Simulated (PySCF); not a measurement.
**Atomic calculation for He**

- system: He, configuration 1s2, multiplicity 1.
- method: unrestricted HF, cc-pVTZ, non-relativistic, point nucleus (PySCF)

Input:
```python
from pyscf import gto, scf, dft, mp, cc
import basis_set_exchange as bse
mol = gto.M(atom="He 0 0 0", charge=0, spin=0, symmetry="D2h",
            basis=gto.basis.parse(bse.get_basis("cc-pVTZ", elements=["He"], fmt="nwchem", header=False)))
mf = scf.UHF(mol)
mf.irrep_nelec = {'Ag': (1, 1)}
mf.kernel()
```

The script is an equivalent of what the driver set up; the driver computed the properties (radii, ⟨L²⟩, response) afterwards. It also set what the script leaves out: max_cycle = 50, level_shift = 0.1, guess = sap. It held the occupations shell by shell, which the script's counts by irreducible representation don't always enforce.

Launched within a batch (the task file carries these settings):
```bash
OMP_NUM_THREADS=1 python <driver script> TASK.json OUT
```

Log (extracts):
```
damping factor = 0
level_shift factor = 0.1
DIIS = <class 'pyscf.scf.diis.CDIIS'>
diis_start_cycle = 1
diis_space = 10
diis_damp = 0
SCF conv_tol = 1e-09
SCF conv_tol_grad = None
number electrons alpha = 1  beta = 1
irrep_nelec {'Ag': (1, 1), 'B1g': (0, 0), 'B2g': (0, 0), 'B3g': (0, 0), 'B1u': (0, 0), 'B2u': (0, 0), 'B3u': (0, 0)}
alpha HOMO (Ag) = -0.893414498836228  LUMO (Ag) = 0.742126193286597
  HOMO = -0.893414498836  LUMO = 0.742126193287  gap/eV = 44.50533
cycle= 1 E= -2.86108263098287  delta_E= -0.00623  |g|= 0.0119  |ddm|= 0.291
alpha HOMO (Ag) = -0.914818798109494  LUMO (Ag) = 0.737430411544424
  HOMO = -0.914818798109  LUMO = 0.737430411544  gap/eV = 44.95999
cycle= 2 E= -2.86115135692603  delta_E= -6.87e-05  |g|= 0.00162  |ddm|= 0.0216
alpha HOMO (Ag) = -0.917434020431274  LUMO (Ag) = 0.736710562859389
  HOMO = -0.917434020431  LUMO = 0.736710562859  gap/eV = 45.01157
cycle= 3 E= -2.86115329660727  delta_E= -1.94e-06  |g|= 0.000274  |ddm|= 0.00298
alpha HOMO (Ag) = -0.917624945995442  LUMO (Ag) = 0.736642668453042
  HOMO = -0.917624945995  LUMO = 0.736642668453  gap/eV = 45.01491
cycle= 4 E= -2.86115334461998  delta_E= -4.8e-08  |g|= 1.47e-05  |ddm|= 0.00057
alpha HOMO (Ag) = -0.917625076574915  LUMO (Ag) = 0.736642802364574
  HOMO = -0.917625076575  LUMO = 0.736642802365  gap/eV = 45.01492
cycle= 5 E= -2.86115334478382  delta_E= -1.64e-10  |g|= 8.9e-07  |ddm|= 3.02e-05
converged SCF energy = -2.86115334478382  <S^2> = 2.8865799e-15  2S+1 = 1
```

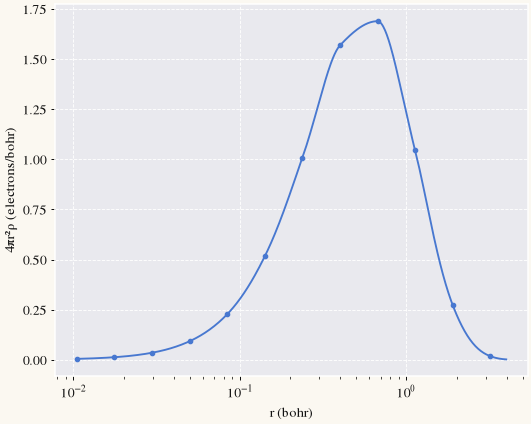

Spherically averaged radial density 4πr²ρ of the mean field; markers are the stored points, which are sparse, and the line is a monotone interpolation between them. The largest stored value is 1.69 electrons/bohr at r = 0.67 bohr. Root-mean-square radii of the shells: 1s 1.09 bohr.

Key numbers:

- outcome: converged
- total energy: −2.861153 hartree
- kinetic energy: 2.861151 hartree
- −E/T (1 by the virial theorem at the basis-set limit): 1.0000
- SCF iterations: 5
- hardware: 1 thread of Arm Neoverse V1, 23 GiB of memory available, shared host

Notes:

Limits: level shift left on, which raises the virtual orbital energies.

Time and hardware: the PySCF run behind this took 0.04 s of wall time on one thread of Arm Neoverse V1. The machine was shared with other jobs, which can slow a run.
